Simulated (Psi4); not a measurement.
Single-point calculation of CH₄As (part 1 of 2)

The run: single-point calculation of CH₄As, multiplicity 2. Method and program: SCS-MP2/pcSseg-2, UHF (Psi4 1.11).

The geometry comes from this level: PBE0-D4/def2-TZVP.

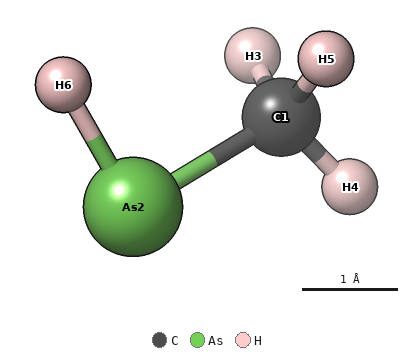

Fig. 1: The input geometry (ball-and-stick view, seen at a tilt; atoms are numbered from 1 in the order of the input). Bond lengths as drawn: As–C 1.97 Å, As–H 1.53 Å and C–H 1.09 Å.

## Input (run.py)
```python
import psi4

psi4.set_memory(1600000000)
psi4.set_num_threads(1)
psi4.core.set_output_file('run.log', False)

with open('ch4as.xyz') as f:
    atoms = ''.join(f.readlines()[2:])
geom = psi4.geometry('0 2\n' + atoms + '')

psi4.set_options({
    'basis': 'pcSseg-2',
    'reference': 'uhf',
    'scf_type': 'df',
    'mp2_type': 'df',
    'level_shift': 0.3,
    'maxiter': 80,
})

E = psi4.energy('scs-mp2')
print(f'scs-mp2 energy: {E:.10f} Eh')
```

## File ch4as.xyz
```
6
CH4As
C      0.022300    -0.363400    -0.429300
As     0.319400     0.121300     1.453800
H     -1.034100    -0.264500    -0.684500
H      0.333200    -1.396000    -0.584800
H      0.601600     0.288500    -1.085200
H     -0.200200     1.550100     1.283800
```

Run on 1 thread of Intel Xeon @ 3.00GHz (Skylake/Cascade Lake), 64 GiB of memory available, shared host.

Run as:
```bash
python run.py
```

## Log
```
=> Loading Basis Set <=

    Name: PCSSEG-2
    Role: ORBITAL
    Keyword: BASIS

         ---------------------------------------------------------
                                   SCF
                              UHF Reference
                        1 Threads,   1525 MiB Core
         ---------------------------------------------------------

  ==> Geometry <==

    Molecular point group: c1
    Full point group: C1

    Geometry (in Angstrom), charge = 0, multiplicity = 2:

       Center              X                  Y                   Z               Mass
    ------------   -----------------  -----------------  -----------------  -----------------
         C           -0.240426258330    -0.417347519492    -1.558349671963    12.000000000000
         AS           0.056673741670     0.067352480508     0.324750328037    74.921594570000
         H           -1.296826258330    -0.318447519492    -1.813549671963     1.007825032230
         H            0.070473741670    -1.449947519492    -1.713849671963     1.007825032230
         H            0.338873741670     0.234552480508    -2.214249671963     1.007825032230
         H           -0.462926258330     1.496152480508     0.154750328037     1.007825032230

  Running in c1 symmetry.

  Rotational constants: A =      3.07099  B =      0.31042  C =      0.29769 [cm^-1]
  Rotational constants: A =  92065.88718  B =   9306.21245  C =   8924.47933 [MHz]
  Nuclear repulsion =   96.581979189143951

  Charge       = 0
  Multiplicity = 2
  Electrons    = 43
  Nalpha       = 22
  Nbeta        = 21

  ==> Algorithm <==

  SCF Algorithm Type is DF.
  DIIS enabled.
  MOM disabled.
  Fractional occupation disabled.
  Guess Type is SAD.
  Energy threshold   = 1.00e-08
  Density threshold  = 1.00e-08
  Integral threshold = 1.00e-12

  ==> Primary Basis <==

  Basis Set: PCSSEG-2
    Blend: PCSSEG-2
    Number of shells: 57
    Number of basis functions: 155
    Number of Cartesian functions: 171
    Spherical Harmonics?: true
    Max angular momentum: 3

   => Loading Basis Set <=

    Name: (PCSSEG-2 AUX)
    Role: JKFIT
    Keyword: DF_BASIS_SCF

  ==> Integral Setup <==

  DFHelper Memory: AOs need 0.079 GiB; user supplied 1.118 GiB.
  SCF_SUBTYPE=INCORE selected. In-core MEM_DF algorithm will be used.
  Using in-core AOs.

  ==> MemDFJK: Density-Fitted J/K Matrices <==

    J tasked:                   Yes
    K tasked:                   Yes
    wK tasked:                   No
    Memory [MiB]:              1144
    Algorithm:                 Core
    Schwarz Cutoff:           1E-12
    Mask sparsity (%):       2.5140
    Fitting Condition:        1E-10

   => Auxiliary Basis Set <=

  Basis Set: (PCSSEG-2 AUX)
    Blend: DEF2-UNIVERSAL-JKFIT
    Number of shells: 109
    Number of basis functions: 413
    Number of Cartesian functions: 540
    Spherical Harmonics?: true
    Max angular momentum: 5

  Minimum eigenvalue in the overlap matrix is 1.6881403895E-03.
  Reciprocal condition number of the overlap matrix is 2.2660447047E-04.
    Using symmetric orthogonalization.

  ==> Pre-Iterations <==

  SCF Guess: Superposition of Atomic Densities via on-the-fly atomic UHF (no occupation information).

   -------------------------
    Irrep   Nso     Nmo
   -------------------------
     A        155     155
   -------------------------
    Total     155     155
   -------------------------

  ==> Iterations <==

                           Total Energy        Delta E     RMS |[F,P]|

   @DF-UHF iter SAD: -2270.13723855905664   -2.27014e+03   0.00000e+00
   @DF-UHF iter   1: -2273.26084180126327   -3.12360e+00   2.03982e-02 DIIS/ADIIS/SHIFT
   @DF-UHF iter   2: -2273.97096462414038   -7.10123e-01   1.49610e-02 DIIS/ADIIS/SHIFT
   @DF-UHF iter   3: -2274.40991809929665   -4.38953e-01   6.60705e-04 DIIS/ADIIS
   @DF-UHF iter   4: -2274.41706826750806   -7.15017e-03   2.85848e-04 DIIS/ADIIS
   @DF-UHF iter   5: -2274.41823421015806   -1.16594e-03   5.91937e-05 DIIS
   @DF-UHF iter   6: -2274.41837848976365   -1.44280e-04   2.40784e-05 DIIS
   @DF-UHF iter   7: -2274.41839662893653   -1.81392e-05   8.50952e-06 DIIS
   @DF-UHF iter   8: -2274.41839922178815   -2.59285e-06   3.21099e-06 DIIS
   @DF-UHF iter   9: -2274.41839972768094   -5.05893e-07   1.47005e-06 DIIS
   @DF-UHF iter  10: -2274.41839986953937   -1.41858e-07   7.70699e-07 DIIS
   @DF-UHF iter  11: -2274.41839992242103   -5.28817e-08   2.89419e-07 DIIS
   @DF-UHF iter  12: -2274.41839992979931   -7.37828e-09   9.27817e-08 DIIS
   @DF-UHF iter  13: -2274.41839993040230   -6.02995e-10   3.28589e-08 DIIS
   @DF-UHF iter  14: -2274.41839993047870   -7.63976e-11   1.64830e-08 DIIS
   @DF-UHF iter  15: -2274.41839993050553   -2.68301e-11   9.58156e-09 DIIS
  Energy and wave function converged.

  ==> Post-Iterations <==

   @Spin Contamination Metric:   1.628401677E-02
   @S^2 Expected:                7.500000000E-01
   @S^2 Observed:                7.662840168E-01
   @S   Expected:                5.000000000E-01
   @S   Observed:                5.000000000E-01

    Orbital Energies [Eh]
    ---------------------

    Alpha Occupied:

       1A   -432.539499     2A    -56.257203     3A    -50.109426
       4A    -50.105769     5A    -50.105048     6A    -11.227715
       7A     -8.011466     8A     -5.872759     9A     -5.863425
      10A     -5.860141    11A     -2.100488    12A     -2.099209
      13A     -2.095642    14A     -2.095262    15A     -2.092069
      16A     -0.968307    17A     -0.772602    18A     -0.577059
      19A     -0.576218    20A     -0.463165    21A     -0.389945
      22A     -0.335309

    Alpha Virtual:

      23A      0.088968    24A      0.133068    25A      0.151089
      26A      0.154306    27A      0.163732    28A      0.248547
      29A      0.256348    30A      0.267129    31A      0.287416
      32A      0.289803    33A      0.314672    34A      0.375565
      35A      0.391360    36A      0.433652    37A      0.438662
      38A      0.489753    39A      0.501565    40A      0.516020
      41A      0.549319    42A      0.605336    43A      0.672687
      44A      0.904565    45A      0.922155    46A      0.923889
      47A      1.054750    48A      1.058610    49A      1.103296
      50A      1.116548    51A      1.166367    52A      1.180944
      53A      1.234935    54A      1.265802    55A      1.289115
      56A      1.296753    57A      1.332815    58A      1.394835
      59A      1.420944    60A      1.460615    61A      1.478443
      62A      1.487910    63A      1.508701    64A      1.541557
      65A      1.572382    66A      1.600648    67A      1.609738
      68A      1.629050    69A      1.673634    70A      1.701803
      71A      1.818819    72A      1.820018    73A      1.839570
      74A      1.865470    75A      1.901997    76A      1.979522
      77A      2.015793    78A      2.028652    79A      2.144603
      80A      2.286911    81A      2.542361    82A      2.807626
      83A      2.823446    84A      2.875248    85A      3.551502
      86A      3.636867    87A      3.713949    88A      3.730475
      89A      3.750039    90A      3.754102    91A      4.130696
      92A      4.145237    93A      4.172912    94A      4.175039
      95A      4.176658    96A      4.294909    97A      4.318974
      98A      4.359296    99A      4.388534   100A      4.483850
     101A      4.503216   102A      4.507603   103A      4.618278
     104A      4.719332   105A      4.758116   106A      4.774763
     107A      4.806740   108A      4.848412   109A      4.892267
     110A      4.901911   111A      4.917809   112A      4.939016
     113A      4.958969   114A      4.972749   115A      4.994048
     116A      5.079536   117A      5.088918   118A      5.137233
     119A      5.155537   120A      5.178521   121A      5.261700
     122A      5.412133   123A      5.556998   124A      5.790022
     125A      5.880645   126A      5.907509   127A      5.936229
     128A      6.077633   129A      6.083372   130A      6.099216
     131A      6.224712   132A      6.248834   133A      6.272783
     134A      6.312090   135A      6.369645   136A      6.444778
     137A      6.898070   138A      7.214658   139A      7.217712
     140A      7.293827   141A     19.692577   142A     19.823323
     143A     19.839927   144A     22.912767   145A     23.096211
     146A     23.139306   147A     73.216759   148A     73.357986
     149A     73.389969   150A    217.776942   151A    217.889715
     152A    217.915500   153A    721.641770   154A    721.741637
     155A    721.765111

    Beta Occupied:

       1A   -432.536453     2A    -56.255932     3A    -50.104887
       4A    -50.104451     5A    -50.102074     6A    -11.229024
       7A     -8.005837     8A     -5.861933     9A     -5.859548
      10A     -5.853157    11A     -2.095449    12A     -2.094649
      13A     -2.093791    14A     -2.090687    15A     -2.090518
      16A     -0.959950    17A     -0.713584    18A     -0.574721
      19A     -0.563749    20A     -0.460394    21A     -0.371873

    Beta Virtual:
```

Timing: the Psi4 run behind this (6 atoms in its input) took 30 s of wall time on one thread of Intel Xeon Platinum 8275CL (Skylake/Cascade Lake). The machine was shared, so the time is rough.
